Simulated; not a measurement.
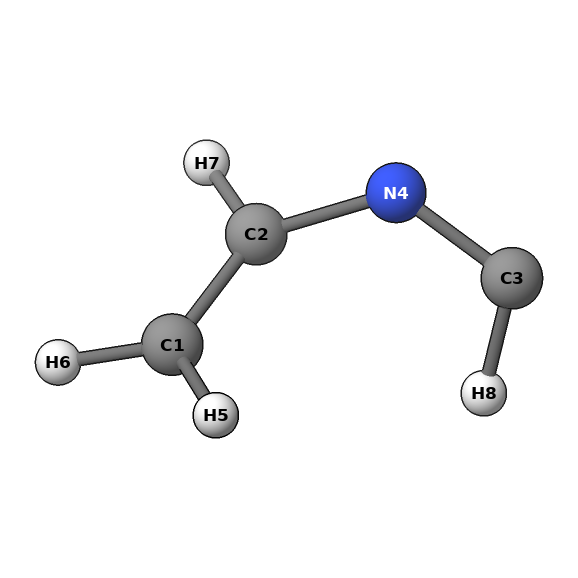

Numbered structure. The species has charge −1 and is a spin singlet. The computed structure is the end point of a PBE0-D4/def2-TZVPD optimisation. No frequency run is at hand to confirm it as a minimum.

> What is the geometry at C1?

C1 has 3 neighbours (C2 at 1.35, H5 at 1.09, H6 at 1.09 Å); the arrangement is trigonal planar.

> How are the neighbours of atom 4 arranged?

N4 has 2 neighbours (C2 at 1.37, C3 at 1.30 Å); the arrangement is bent.

> What is the geometry at C2?

C2 has 3 neighbours (C1 at 1.35, N4 at 1.37, H7 at 1.10 Å); the arrangement is trigonal planar.

> What is the geometry at C3?

C3 has 2 neighbours (N4 at 1.30, H8 at 1.15 Å); the arrangement is bent.

> What is the dihedral angle C1–C2–N4–C3?

52° in size, that is gauche.

Timing: the PBE0-D4/def2-TZVPD run behind this (8 atoms in its input) took 36 s of wall time on 2 threads of Arm Neoverse V2. The host was shared with other jobs. The program was a development build.
